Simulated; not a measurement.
Run report: BCl$_{3}$, molecular dynamics (part 2 of 2)

Continued. System: BCl$_{3}$. Method: RKS r2SCAN-rvv10/def2-SVP. The geometry comes from this level: PBE0-D4/def2-TZVP.

Geometry of the input (Å):
```
Cl -0.2440  0.5014  1.6333
B  0.0141  -0.0150  -0.0051
Cl 0.9565  -1.4379  -0.3292
Cl -0.6711  0.8912  -1.3193
```

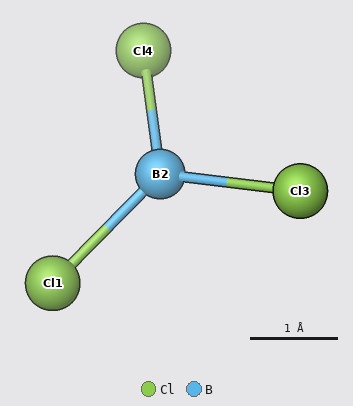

*The geometry at step 19 of the log (ball-and-stick view, seen at a tilt; atoms are numbered from 1 in the order of the input).*

### Trajectory as extended XYZ, continued
```
4
Properties=species:S:1:pos:R:3:forces:R:3 step=7 time_fs=3.5 energy=-38230.30570 temperature=1407.2
Cl   -0.2531    0.5137    1.6551    0.0633  -0.0224  -0.1080
B     0.0163    0.0124    0.0061    0.3430  -0.7885  -0.2981
Cl    0.9733   -1.4669   -0.3421   -0.4944   0.8467   0.2493
Cl   -0.6795    0.8996   -1.3316    0.0881  -0.0358   0.1568
4
Properties=species:S:1:pos:R:3:forces:R:3 step=8 time_fs=4.0 energy=-38230.29627 temperature=1370.7
Cl   -0.2544    0.5154    1.6582    0.0789  -0.0391  -0.1660
B     0.0169    0.0158    0.0075    0.3677  -0.8651  -0.3291
Cl    0.9756   -1.4709   -0.3439   -0.5642   0.9674   0.2846
Cl   -0.6806    0.9008   -1.3333    0.1175  -0.0632   0.2105
4
Properties=species:S:1:pos:R:3:forces:R:3 step=9 time_fs=4.5 energy=-38230.28583 temperature=1330.4
Cl   -0.2556    0.5172    1.6613    0.0949  -0.0564  -0.2254
B     0.0175    0.0190    0.0088    0.3867  -0.9328  -0.3568
Cl    0.9778   -1.4748   -0.3457   -0.6287   1.0802   0.3179
Cl   -0.6818    0.9020   -1.3351    0.1471  -0.0909   0.2642
4
Properties=species:S:1:pos:R:3:forces:R:3 step=10 time_fs=5.0 energy=-38230.27453 temperature=1286.7
Cl   -0.2569    0.5189    1.6644    0.1113  -0.0744  -0.2860
B     0.0182    0.0220    0.0100    0.4002  -0.9920  -0.3810
Cl    0.9801   -1.4787   -0.3474   -0.6883   1.1853   0.3494
Cl   -0.6830    0.9032   -1.3368    0.1768  -0.1190   0.3177
4
Properties=species:S:1:pos:R:3:forces:R:3 step=11 time_fs=5.5 energy=-38230.26252 temperature=1240.4
Cl   -0.2582    0.5207    1.6674    0.1279  -0.0929  -0.3480
B     0.0190    0.0247    0.0112    0.4085  -1.0429  -0.4018
Cl    0.9823   -1.4824   -0.3491   -0.7431   1.2831   0.3789
Cl   -0.6842    0.9043   -1.3384    0.2067  -0.1473   0.3709
4
Properties=species:S:1:pos:R:3:forces:R:3 step=12 time_fs=6.0 energy=-38230.24996 temperature=1191.9
Cl   -0.2595    0.5224    1.6705    0.1449  -0.1122  -0.4113
B     0.0200    0.0272    0.0122    0.4118  -1.0857  -0.4190
Cl    0.9844   -1.4861   -0.3508   -0.7934   1.3737   0.4066
Cl   -0.6853    0.9055   -1.3401    0.2366  -0.1759   0.4237
4
Properties=species:S:1:pos:R:3:forces:R:3 step=13 time_fs=6.5 energy=-38230.23698 temperature=1141.7
Cl   -0.2607    0.5241    1.6735    0.1622  -0.1320  -0.4757
B     0.0210    0.0295    0.0132    0.4105  -1.1208  -0.4327
Cl    0.9865   -1.4897   -0.3525   -0.8393   1.4575   0.4325
Cl   -0.6864    0.9067   -1.3417    0.2666  -0.2046   0.4759
4
Properties=species:S:1:pos:R:3:forces:R:3 step=14 time_fs=7.0 energy=-38230.22370 temperature=1090.5
Cl   -0.2620    0.5258    1.6765    0.1798  -0.1526  -0.5412
B     0.0220    0.0316    0.0141    0.4048  -1.1486  -0.4430
Cl    0.9885   -1.4932   -0.3542   -0.8813   1.5348   0.4568
Cl   -0.6875    0.9078   -1.3433    0.2966  -0.2336   0.5274
4
Properties=species:S:1:pos:R:3:forces:R:3 step=15 time_fs=7.5 energy=-38230.21025 temperature=1038.5
Cl   -0.2632    0.5276    1.6794    0.1978  -0.1738  -0.6076
B     0.0232    0.0333    0.0149    0.3951  -1.1695  -0.4499
Cl    0.9905   -1.4966   -0.3558   -0.9194   1.6060   0.4793
Cl   -0.6886    0.9090   -1.3449    0.3265  -0.2627   0.5782
4
Properties=species:S:1:pos:R:3:forces:R:3 step=16 time_fs=8.0 energy=-38230.19671 temperature=986.3
Cl   -0.2644    0.5292    1.6823    0.2160  -0.1956  -0.6747
B     0.0245    0.0349    0.0155    0.3817  -1.1838  -0.4537
Cl    0.9924   -1.4998   -0.3574   -0.9540   1.6713   0.5003
Cl   -0.6897    0.9101   -1.3464    0.3562  -0.2919   0.6281
4
Properties=species:S:1:pos:R:3:forces:R:3 step=17 time_fs=8.5 energy=-38230.18319 temperature=934.1
Cl   -0.2656    0.5309    1.6851    0.2345  -0.2180  -0.7423
B     0.0258    0.0361    0.0161    0.3649  -1.1920  -0.4544
Cl    0.9942   -1.5030   -0.3589   -0.9852   1.7311   0.5198
Cl   -0.6908    0.9112   -1.3479    0.3858  -0.3211   0.6769
4
Properties=species:S:1:pos:R:3:forces:R:3 step=18 time_fs=9.0 energy=-38230.16976 temperature=882.3
Cl   -0.2668    0.5326    1.6880    0.2532  -0.2409  -0.8103
B     0.0273    0.0371    0.0166    0.3451  -1.1943  -0.4522
Cl    0.9960   -1.5060   -0.3604   -1.0134   1.7856   0.5379
Cl   -0.6918    0.9122   -1.3493    0.4151  -0.3504   0.7246
4
Properties=species:S:1:pos:R:3:forces:R:3 step=19 time_fs=9.5 energy=-38230.15651 temperature=831.1
Cl   -0.2680    0.5342    1.6907    0.2721  -0.2644  -0.8784
B     0.0288    0.0378    0.0170    0.3224  -1.1912  -0.4473
Cl    0.9977   -1.5089   -0.3619   -1.0386   1.8351   0.5545
Cl   -0.6928    0.9133   -1.3507    0.4441  -0.3796   0.7711
4
Properties=species:S:1:pos:R:3:forces:R:3 step=20 time_fs=10.0 energy=-38230.14349 temperature=780.9
Cl   -0.2691    0.5359    1.6934    0.2911  -0.2883  -0.9464
B     0.0304    0.0383    0.0172    0.2972  -1.1828  -0.4398
Cl    0.9993   -1.5117   -0.3633   -1.0611   1.8799   0.5699
Cl   -0.6937    0.9143   -1.3521    0.4727  -0.4087   0.8163
4
Properties=species:S:1:pos:R:3:forces:R:3 step=21 time_fs=10.5 energy=-38230.13077 temperature=731.9
Cl   -0.2702    0.5375    1.6960    0.3103  -0.3127  -1.0141
B     0.0320    0.0385    0.0174    0.2697  -1.1696  -0.4300
Cl    1.0008   -1.5144   -0.3647   -1.0810   1.9200   0.5840
Cl   -0.6947    0.9153   -1.3533    0.5010  -0.4377   0.8601
4
Properties=species:S:1:pos:R:3:forces:R:3 step=22 time_fs=11.0 energy=-38230.11839 temperature=684.1
Cl   -0.2714    0.5391    1.6986    0.3295  -0.3375  -1.0813
B     0.0337    0.0384    0.0175    0.2402  -1.1518  -0.4179
Cl    1.0023   -1.5169   -0.3661   -1.0984   1.9558   0.5969
Cl   -0.6955    0.9163   -1.3546    0.5287  -0.4665   0.9024
4
Properties=species:S:1:pos:R:3:forces:R:3 step=23 time_fs=11.5 energy=-38230.10640 temperature=637.9
Cl   -0.2724    0.5407    1.7011    0.3488  -0.3626  -1.1478
B     0.0355    0.0381    0.0175    0.2089  -1.1297  -0.4039
Cl    1.0037   -1.5194   -0.3674   -1.1135   1.9874   0.6086
Cl   -0.6964    0.9172   -1.3557    0.5559  -0.4951   0.9431
4
Properties=species:S:1:pos:R:3:forces:R:3 step=24 time_fs=12.0 energy=-38230.09483 temperature=593.4
Cl   -0.2735    0.5422    1.7035    0.3680  -0.3880  -1.2133
B     0.0373    0.0375    0.0174    0.1760  -1.1034  -0.3880
Cl    1.0051   -1.5216   -0.3687   -1.1264   2.0148   0.6192
Cl   -0.6972    0.9181   -1.3568    0.5825  -0.5234   0.9822
4
Properties=species:S:1:pos:R:3:forces:R:3 step=25 time_fs=12.5 energy=-38230.08372 temperature=550.6
Cl   -0.2745    0.5437    1.7058    0.3871  -0.4136  -1.2778
B     0.0392    0.0367    0.0172    0.1417  -1.0733  -0.3705
Cl    1.0063   -1.5238   -0.3699   -1.1372   2.0384   0.6287
Cl   -0.6980    0.9190   -1.3579    0.6085  -0.5514   1.0196
4
Properties=species:S:1:pos:R:3:forces:R:3 step=26 time_fs=13.0 energy=-38230.07310 temperature=509.7
Cl   -0.2756    0.5452    1.7080    0.4061  -0.4394  -1.3408
B     0.0411    0.0356    0.0169    0.1062  -1.0396  -0.3515
Cl    1.0075   -1.5258   -0.3711   -1.1460   2.0581   0.6371
Cl   -0.6988    0.9198   -1.3588    0.6337  -0.5791   1.0552
4
Properties=species:S:1:pos:R:3:forces:R:3 step=27 time_fs=13.5 energy=-38230.06299 temperature=470.7
Cl   -0.2765    0.5467    1.7102    0.4249  -0.4653  -1.4024
B     0.0430    0.0343    0.0166    0.0696  -1.0023  -0.3312
Cl    1.0086   -1.5276   -0.3723   -1.1528   2.0740   0.6445
Cl   -0.6994    0.9206   -1.3597    0.6583  -0.6064   1.0891
4
Properties=species:S:1:pos:R:3:forces:R:3 step=28 time_fs=14.0 energy=-38230.05342 temperature=433.9
Cl   -0.2775    0.5481    1.7122    0.4434  -0.4913  -1.4622
B     0.0449    0.0328    0.0162    0.0323  -0.9618  -0.3099
Cl    1.0096   -1.5293   -0.3734   -1.1577   2.0863   0.6509
Cl   -0.7001    0.9213   -1.3605    0.6820  -0.6332   1.1211
4
Properties=species:S:1:pos:R:3:forces:R:3 step=29 time_fs=14.5 energy=-38230.04440 temperature=399.2
Cl   -0.2784    0.5495    1.7142    0.4616  -0.5172  -1.5201
B     0.0468    0.0311    0.0157   -0.0057  -0.9183  -0.2875
Cl    1.0106   -1.5309   -0.3745   -1.1608   2.0950   0.6564
Cl   -0.7007    0.9220   -1.3612    0.7048  -0.6596   1.1513
4
Properties=species:S:1:pos:R:3:forces:R:3 step=30 time_fs=15.0 energy=-38230.03594 temperature=366.7
Cl   -0.2793    0.5509    1.7160    0.4795  -0.5431  -1.5759
B     0.0487    0.0291    0.0151   -0.0443  -0.8718  -0.2645
Cl    1.0114   -1.5323   -0.3755   -1.1620   2.1002   0.6609
Cl   -0.7013    0.9227   -1.3619    0.7268  -0.6854   1.1795
```

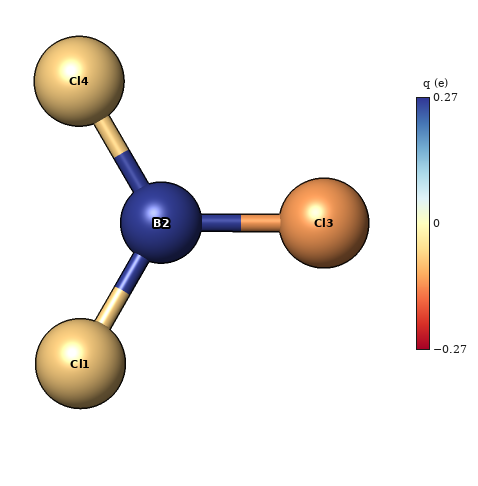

*Mulliken charges, as the colour of each atom (ball-and-stick view, seen on its broad side; atoms are numbered from 1 in the order of the input).*

By element: Cl −0.12 to −0.07 and B +0.26 e.

### Summary

```json
{"quantity": "outcome", "value": "finished"}
{"quantity": "mean temperature over the second half", "value": "677 K"}
{"quantity": "trajectory", "value": "30 steps, 15 fs"}
{"quantity": "ensemble", "value": "nvt_nose_hoover"}
{"quantity": "temperature in the input", "value": "1500 K"}
{"quantity": "time step", "value": "0.5 fs"}
{"quantity": "potential energy (last step)", "value": "−38230.0359 eV"}
{"quantity": "SCF solution under orbital rotations (last step)", "value": "stable"}
{"quantity": "largest force (length of the vector) (last step)", "value": "2.490 eV/Å"}
{"quantity": "dipole moment (last step)", "value": "0.36 D"}
{"quantity": "wall time", "value": "54 s (CPU time 3.4 min)"}
{"quantity": "peak memory", "value": "0.32 GiB"}
```

So short a trajectory is not equilibrated. The mean temperature stays far from the 1500 K of the thermostat over the second half: the run isn't equilibrated.

Hardware used: 4 threads of Arm Neoverse V1. The host was shared with other jobs. The program was a development build.
